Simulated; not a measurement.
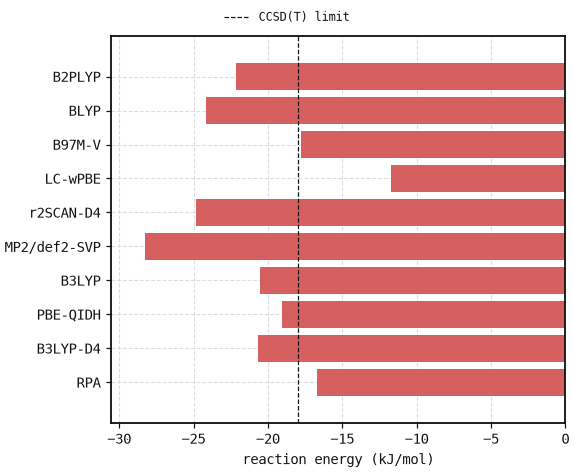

Electronic reaction energy of CH₇BSi₂ (B1[SiH2]C[SiH2]1) → CH₇BSi₂ (BC1[SiH2][SiH2]1) (SMILES in brackets) at several levels (functionals in def2-TZVPP unless a basis is named), isolated molecules at PBE0-D4 triple-zeta geometries, minima by their frequencies, no zero-point or thermal terms. The line is frozen-core CCSD(T) at the basis limit (MP2 extrapolated from triple and quadruple zeta, plus CCSD(T) less MP2 in a smaller set). B2PLYP, PBE-QIDH and RPA hold a correlation term that converges slowly with the basis, so part of the distance to the limit is basis error. No dispersion term is added to B2PLYP, BLYP, LC-wPBE, B3LYP and PBE-QIDH. The distance of MP2/def2-SVP to the limit includes basis error.

> What do zero-point energy and temperature add?

Zero-point change −1.4 kJ/mol; at 298.15 K and 1 bar the CCSD(T) limit plus thermal terms gives an enthalpy of reaction of −18.9 and a free energy of −20.0 kJ/mol (harmonic PBE0-D4 modes, ideal gas).

> Which level comes closest to the line (CCSD(T) limit), and which misses most?

Closest B97M-V (−17.8 kJ/mol), against −18.0 kJ/mol; farthest MP2/def2-SVP (−28.3 kJ/mol).
